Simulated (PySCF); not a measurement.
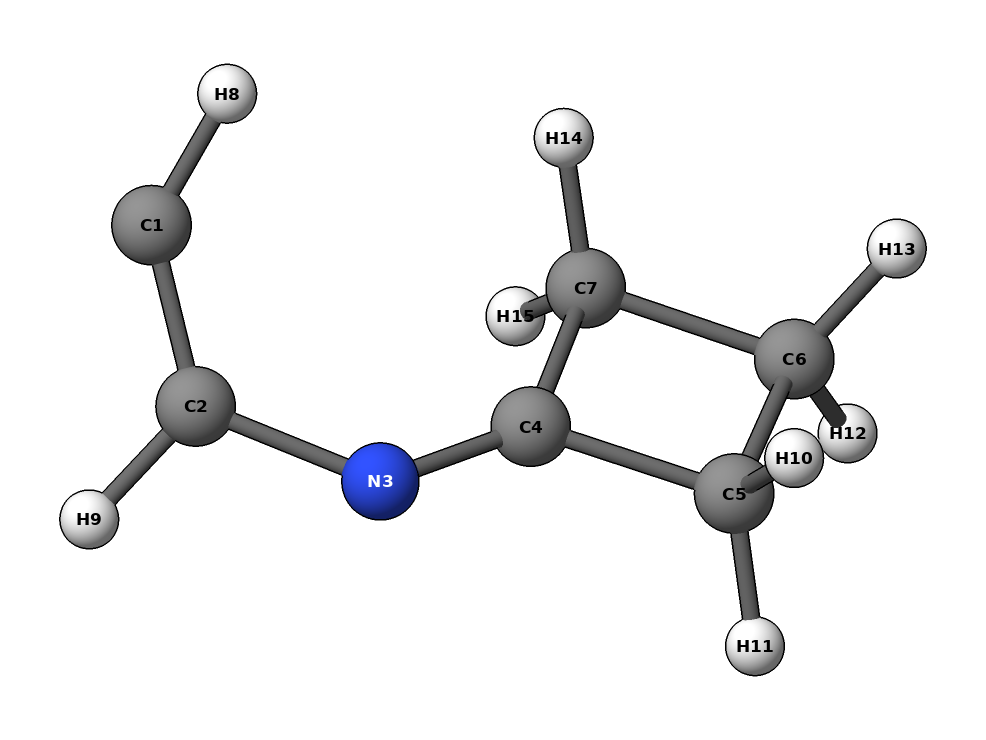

The questions are on Mulliken spin populations. State: neutral, doublet. Computed geometry: GFN2-xTB optimisation. No frequency run is at hand to confirm it as a minimum. Level of theory: UKS B3LYP, pcH-1 on C H N, non-relativistic (PySCF 2.14.0).

Which atom carries the largest spin population?

Answer. C1 (1.04 e).

Which atom has the lowest spin population?

Answer. C2 (−0.13 e); a negative value comes from spin polarisation.

Give the Mulliken spin populations atom by atom.

```tsv
atom	value (e)
C1	1.04
C2	−0.13
N3	0.08
C4	−0.03
C5	0.01
C6	0.00
C7	0.01
H8	0.00
H9	0.03
H10	0.00
H11	0.00
H12	0.00
H13	0.00
H14	0.00
H15	0.00
```

Mulliken values depend strongly on the basis set.

The PySCF run behind this (15 atoms in its input) took 42 s on one thread of Arm Neoverse V2, with a peak memory of 0.95 GiB. The host was shared with other jobs.
